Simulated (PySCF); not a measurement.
```xyz
20
charge 0, multiplicity 1
C    -1.7810   -0.3065   -0.6382
C    -0.4566    0.0688    0.0322
C    -0.2911    1.5898    0.0301
C    -0.5281   -0.4327    1.4697
F     0.5955   -0.0835    2.1876
C     0.6703   -0.6365   -0.7417
C     2.0944   -0.4611   -0.2705
F     2.5057    0.8218   -0.4312
F     2.8971   -1.2343   -1.0446
H    -1.9434   -1.3964   -0.6393
H    -1.7903    0.0334   -1.6846
H    -2.6336    0.1661   -0.1263
H     0.5983    1.8990    0.5928
H    -1.1726    2.0692    0.4843
H    -0.1894    1.9693   -0.9978
H    -0.6245   -1.5327    1.4962
H    -1.4030    0.0064    1.9791
H     0.4788   -1.7224   -0.7493
H     0.6542   -0.3083   -1.7947
H     2.2584   -0.7396    0.7812
```

Work out the structure from the coordinates.

The molecule is C6H11F3. Its SMILES string is `CC(C)(CF)CC(F)F`. It has no ring. Among its groups: C–F bond. The point group is C1. Coordination: 6 C tetrahedral.

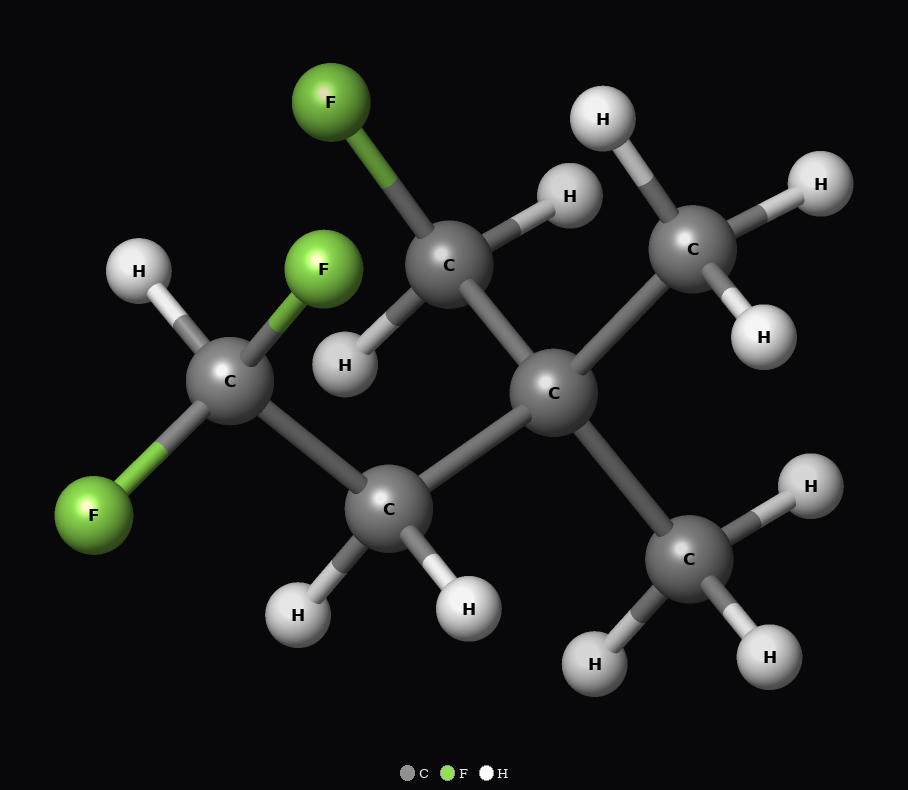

The picture comes from a calculation with PySCF.

The wB97X-D/pcSseg-1 NMR shielding run behind this (20 atoms in its input) needed 82 s of wall time on one thread of Arm Neoverse N1, with a peak memory of 1 GiB. The host was shared, so the time is rough.
